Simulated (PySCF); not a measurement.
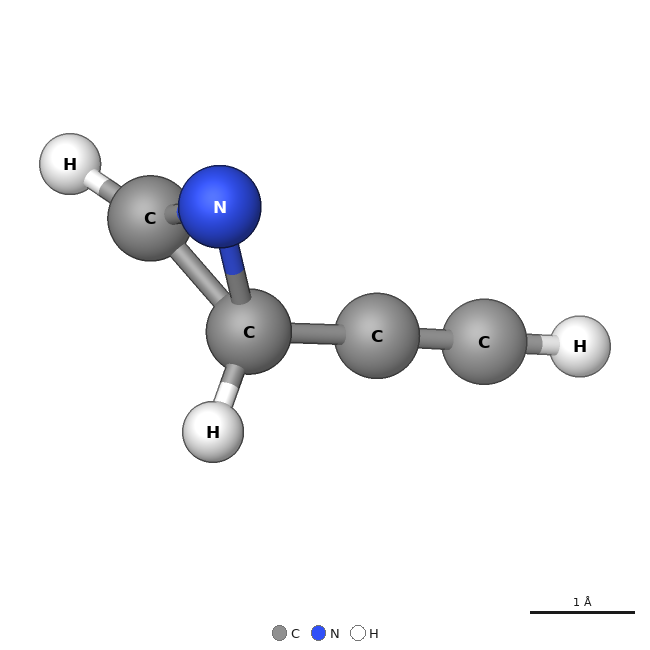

Computed geometry: PBE0-D3(BJ)/def2-SVP optimisation. No frequency run is at hand to confirm it as a minimum.

### What is the molecular formula?

C₄H₃N, 8 atoms: 4 carbon, 3 hydrogen and 1 nitrogen.

### How many sets of symmetry-equivalent atoms are there?

8: 1 C, 1 C, 1 C, 1 C, 1 N, 1 H, 1 H, 1 H.

### Name some functional groups or characteristic bonds that it holds.

Among them: alkyne, imine.

### How many bonds of each kind are drawn?

3 C–C, 3 C–H, 2 C–N.

The PBE0-D3(BJ)/def2-SVP geometry optimisation behind this (8 atoms in its input) needed 13 s (wall time) on one thread (processor not recorded).
